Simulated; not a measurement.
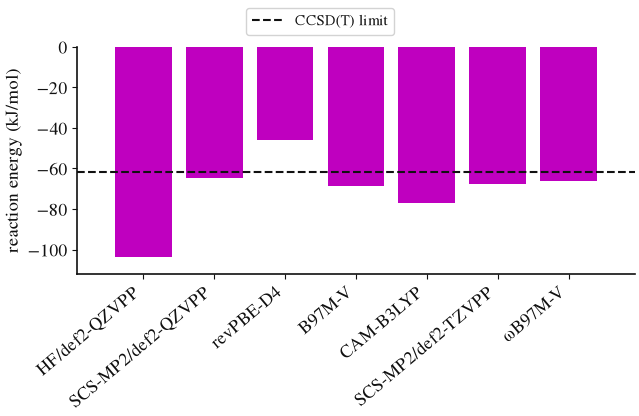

Electronic reaction energy of CH₃FOTe (OC(F)[TeH]) + H₂ ([H][H]) → CH₃FO (OCF) + H₂Te ([TeH2]) (SMILES in brackets) at several levels (functionals in def2-TZVPP unless a basis is named), isolated molecules at PBE0-D4 triple-zeta geometries, minima by their frequencies, no zero-point or thermal terms. The line is frozen-core CCSD(T) at the basis limit (MP2 extrapolated from triple and quadruple zeta, plus CCSD(T) less MP2 in a smaller set). No dispersion term is added to CAM-B3LYP. The distance of SCS-MP2/def2-QZVPP and SCS-MP2/def2-TZVPP to the limit includes basis error. Core potentials past Kr. The limit lies 6.6 kJ/mol from CCSD(T)/def2-TZVPP, so the line itself is uncertain by a part of that.

### Which level comes closest to the line (CCSD(T) limit), and which misses most?

Closest SCS-MP2/def2-QZVPP (−64.6 kJ/mol), against −61.9 kJ/mol; farthest HF/def2-QZVPP (−103.7 kJ/mol).

### What do zero-point energy and temperature add?

Zero-point change 15.3 kJ/mol; at 298.15 K and 1 bar the CCSD(T) limit plus thermal terms gives an enthalpy of reaction of −50.1 and a free energy of −59.9 kJ/mol (harmonic PBE0-D4 modes, ideal gas).

Note: outer-core shells are correlated without core-valence functions, which makes the correlated values less sure; spin-orbit coupling is left out, and with Te it can shift these values.
